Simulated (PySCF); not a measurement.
## Electronic structure of C4H5ClSi (SMILES ClC1=CC=C[SiH2]1) in real space

```
atom    x (Å)    y (Å)    z (Å)
  Cl  -2.5977  -1.2606  -0.6544
   C  -1.0676  -0.5838  -0.2715
   C   0.0126  -1.3325  -0.0145
   C   1.2170  -0.5784   0.2893
   C   1.1198   0.7586   0.2811
  Si  -0.6419   1.2693  -0.1454
   H   0.0275  -2.4119  -0.0236
   H   2.1286  -1.1169   0.5072
   H   1.9625   1.3942   0.4950
   H  -1.3687   1.9188   0.9424
   H  -0.7867   1.9459  -1.4316
```

Geometry: GFN2-xTB.

Method: CAM-B3LYP/def2-SVPD, SCF density, gas phase in PySCF 2.14.0.

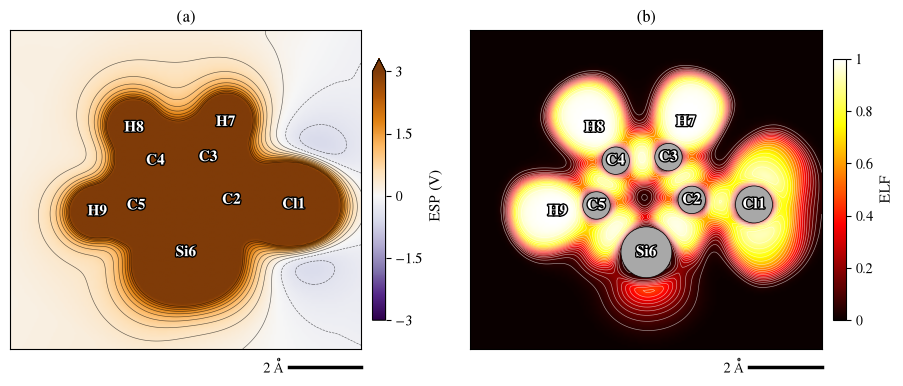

Figure 1. (a) electrostatic potential; (b) ELF on the plane of atoms C3, C2 and Si6. Grey discs cover the atomic cores in the ELF map.

> What do the fields say about this system?

Atoms in the plane: Cl, C, Si and H.
C–C (1.34 Å): the ELF peaks at about 0.95 between the atoms; a multiple bond.
C–Cl (1.72 Å): the ELF peaks at about 0.90 between the atoms; a shared electron pair.
C–Si (1.88 Å): the ELF peaks at about 0.95 between the atoms (a covalent bond).
C–H (1.08 Å): the ELF climbs to about 1 towards the hydrogen, as it does in any bond to H (a covalent bond by its length).
C–C (1.45 Å): the ELF peaks at about 0.95 between the atoms: a covalent bond.
The ELF also peaks beside Cl1, away from the bonds: lone-pair regions.
In this plane, outside the dense part of the molecule, the potential is most negative (−0.6 V) near Cl1.

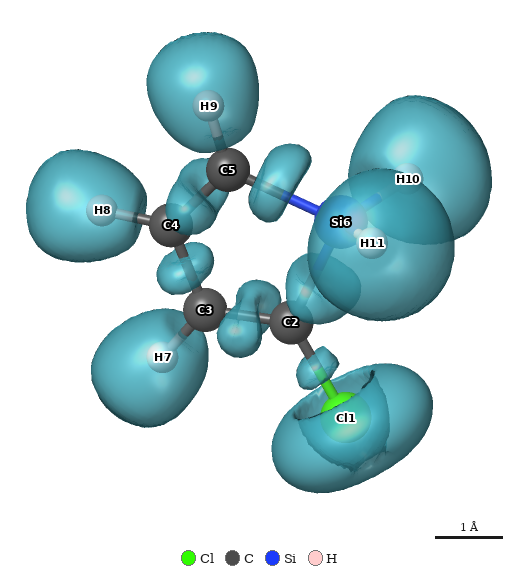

Figure 2. Isosurface of the ELF at 0.8 (cyan), seen at a tilt. Only the valence region is drawn (cores and ρ < 0.01 e/Å³ removed).

> What do the ELF domains correspond to?

At this value the surface marks out three regions between bonded C–C atoms (shared pairs), one region between bonded C–Cl atoms (shared pairs), two regions between bonded C–Si atoms (shared pairs), five regions around hydrogen nuclei and one ring or bowl of non-bonding electrons around Cl.

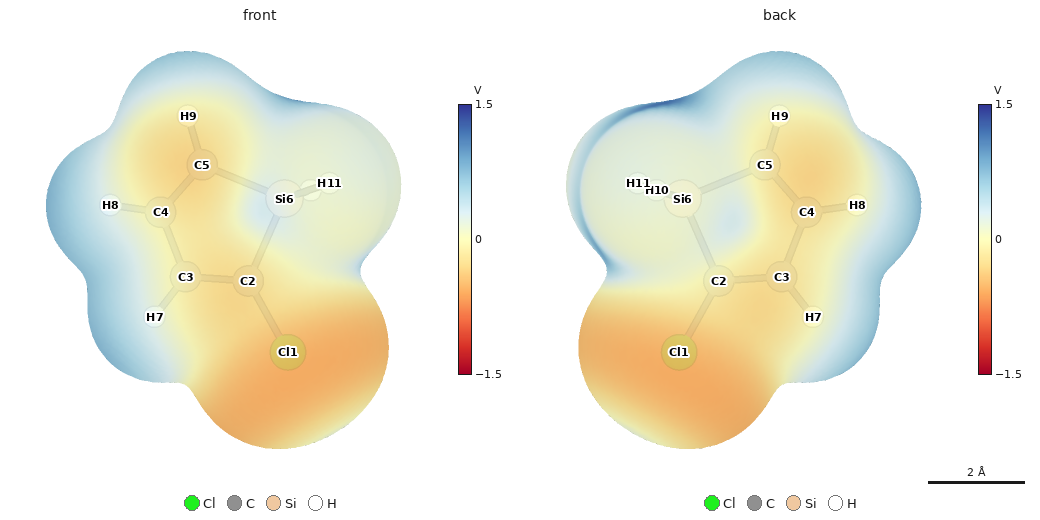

Figure 3. The electrostatic potential painted on the density surface at 0.001 e/bohr³, seen from the front and from behind; the colour scale runs from red (negative) to blue (positive).

> Where is the surface potential most negative and most positive?

The most negative region (about −0.6 V) lies over Cl1, the most positive (about +1.1 V) over Si6. Cl1 shows a σ-hole: about +0.1 V at the tip opposite its bond, against about −0.5 V on its flanks.

> How polar is the molecule by this calculation?

Its dipole moment is 1.77 D.

The TDDFT CAM-B3LYP/def2-SVPD run behind this (11 atoms in its input) took 69 s (wall time) on one thread of Intel Xeon at 2.5 GHz, with a peak memory of 0.74 GiB. The host was shared with other jobs, which can slow a run.
